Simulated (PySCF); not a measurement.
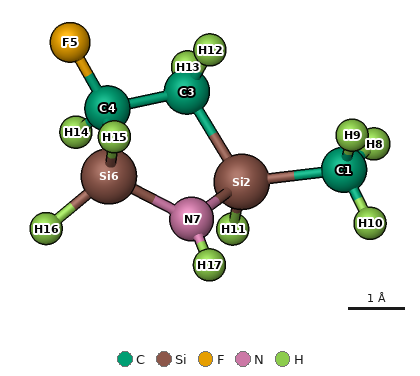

Fig. 1: The structure (ball-and-stick view, seen at a tilt; atoms are numbered from 1 in the order of the input). Bond lengths as drawn: C–C 1.52 Å, C–F 1.40 Å, C–H 1.08 to 1.10 Å, C–Si 1.89 to 1.92 Å, H–N 1.00 Å, H–Si 1.46 to 1.47 Å and N–Si 1.73 to 1.74 Å.

## NMR shielding calculation, with input and output: C3H10FNSi2

The run: NMR shielding calculation of C3H10FNSi2. Method and program: GIAO PBE0/pcSseg-1 NMR shielding, non-relativistic, gas phase (PySCF 2.14.0).

Some settings of this run were made unusual or wrong on purpose. The geometry comes from this level: GFN2-xTB, coordinate held. Figures and captions count atoms from 1; the log counts them from 0 in places.

**Input file**
```
{"job": {"kind": "nmr", "xc": "PBE0", "basis": "pcSseg-1", "every": 1, "grid": 0, "pop": false}, "charge": 0, "multiplicity": 1}
C      2.328067    -0.519993    -0.982664
Si     0.861544     0.517167    -0.380490
C      0.196558     0.034206     1.331703
C     -1.297202     0.323205     1.329652
F     -1.919851    -0.357843     2.377209
Si    -2.046596    -0.144624    -0.372496
N     -0.595206     0.154705    -1.264884
H      3.212368    -0.318799    -0.387787
H      2.125104    -1.585025    -0.928158
H      2.568028    -0.281597    -2.013396
H      1.167171     1.956097    -0.469447
H      0.331003    -1.035857     1.498444
H      0.689820     0.547306     2.157083
H     -1.469797     1.383261     1.549312
H     -2.458905    -1.548368    -0.414513
H     -3.122400     0.764378    -0.771433
H     -0.601218     0.139138    -2.269718
```

The first line tells a small driver script what to run in PySCF; the rest is the geometry in Å.

Hardware: 1 CPU thread, shared host.

Command:
```bash
OMP_NUM_THREADS=1 python <driver script> task.json out
```

**Output**
```
final grid: 14856 points
cycle   1  E = -853.2375366687  dE =  6.229e-01  |g| = 6.914e-01  |ddm| = 3.699e+00
cycle   2  E = -853.1709008232  dE =  6.664e-02  |g| = 9.188e-01  |ddm| = 1.281e+00
cycle   3  E = -853.3325967611  dE = -1.617e-01  |g| = 8.537e-02  |ddm| = 8.158e-01
cycle   4  E = -853.3339509441  dE = -1.354e-03  |g| = 3.607e-02  |ddm| = 1.067e-01
cycle   5  E = -853.3342567418  dE = -3.058e-04  |g| = 5.578e-03  |ddm| = 3.391e-02
cycle   6  E = -853.3342622203  dE = -5.479e-06  |g| = 2.177e-03  |ddm| = 6.909e-03
cycle   7  E = -853.3342630604  dE = -8.400e-07  |g| = 5.306e-04  |ddm| = 1.960e-03
cycle   8  E = -853.3342631159  dE = -5.549e-08  |g| = 1.134e-04  |ddm| = 6.026e-04
cycle   9  E = -853.3342631185  dE = -2.615e-09  |g| = 3.902e-05  |ddm| = 1.401e-04
cycle  10  E = -853.3342631189  dE = -3.706e-10  |g| = 8.750e-06  |ddm| = 4.170e-05
converged SCF energy = -853.3342631189

GIAO shielding tensors (ppm)
atom      isotropic    diamagn.    paramagn.     s11        s22        s33       span
  0 C      186.612     254.484     -67.872    177.064    188.194    194.579     17.515
  1 Si     353.267     881.118    -527.851    304.193    364.279    391.328     87.134
  2 C      164.451     255.763     -91.312    142.079    170.158    181.118     39.039
  3 C       96.959     249.231    -152.272     44.528     77.315    169.035    124.507
  4 F      408.765     472.408     -63.643    356.331    400.592    469.373    113.042
  5 Si     379.850     880.104    -500.254    349.330    369.098    421.121     71.791
  6 N      249.195     326.214     -77.019    227.649    233.494    286.441     58.792
  7 H       31.588      29.621       1.966     27.116     28.616     39.032     11.916
  8 H       31.416      31.728      -0.312     27.073     29.553     37.621     10.548
  9 H       31.249      29.575       1.675     26.893     28.649     38.206     11.314
 10 H       26.570      29.888      -3.317     23.068     24.448     32.195      9.126
 11 H       30.242      33.101      -2.859     26.647     29.144     34.936      8.289
 12 H       29.869      31.066      -1.197     25.571     27.901     36.134     10.563
 13 H       26.199      30.420      -4.221     22.998     27.486     28.114      5.116
 14 H       26.761      29.164      -2.403     23.418     24.391     32.474      9.055
 15 H       26.735      28.501      -1.765     23.298     24.256     32.653      9.355
 16 H       32.111      32.301      -0.190     22.820     28.797     44.716     21.896
```

**Outcome**

| quantity | value |
| --- | --- |
| outcome | converged |
| total energy | −853.334263 hartree |
| HOMO | −7.29 eV |
| LUMO | 0.38 eV |
| dipole moment | 2.54 D |
| isotropic shielding, C | 97.0 to 186.6 ppm |
| isotropic shielding, Si | 353.3 to 379.8 ppm |
| isotropic shielding, F | 408.8 ppm |
| isotropic shielding, N | 249.2 ppm |
| isotropic shielding, H | 26.2 to 32.1 ppm |
| wall time | 21 s |
| peak memory | 0.81 GiB |

**What went wrong**

Some settings of this run were drawn to be unusual or wrong; see grid = 0. It converged; results that depend on the unusual settings are not reference values.

Hardware used: one thread of AMD EPYC 7R43. The machine was shared with other jobs.
